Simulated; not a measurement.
# The band structure of H-GeGe-H chair bilayer

H-GeGe-H chair bilayer, a = 4.046 Å in the plane. The plot shows bands computed with PBE (a plane-wave cutoff of 420 eV and 12 × 12 × 1 k-points). Zero is the top of the valence band.

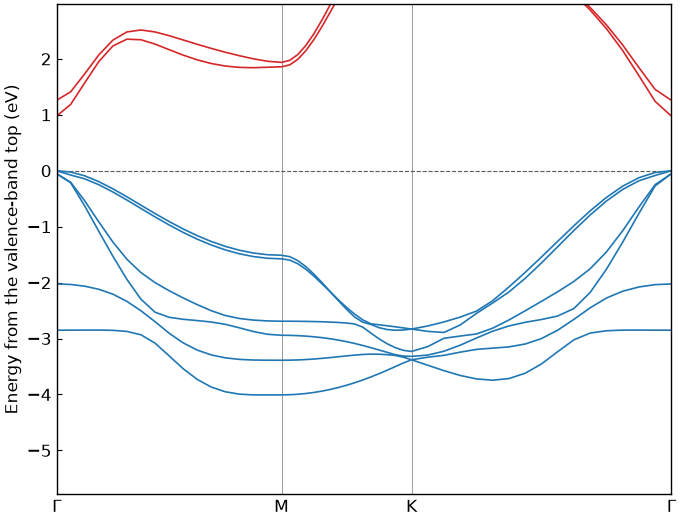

Both band edges lie at Γ on this path. The gap is 0.98 eV and direct on this path, to within 0.01 eV. The uppermost set of filled bands, six in number, spans 4.0 eV on these lines. Gaps from PBE tend to fall short of measured ones, often by a third or more. Spin–orbit coupling isn't included.

| point | highest filled (eV) | lowest empty (eV) | difference (eV) |
| --- | --- | --- | --- |
| Γ | 0.00 | 0.98 | 0.98 |
| M | −1.51 | 1.86 | 3.37 |
| K | −2.83 | 3.78 | 6.61 |

Some of these levels lie outside the frame of the plot.

Run time: 53 s on 2 threads of Arm Neoverse N1, shared host (SCF, bands and DOS, PBE-D3(BJ), GeH, 8 atoms, k-mesh 12×12×1, cutoff 420 eV).
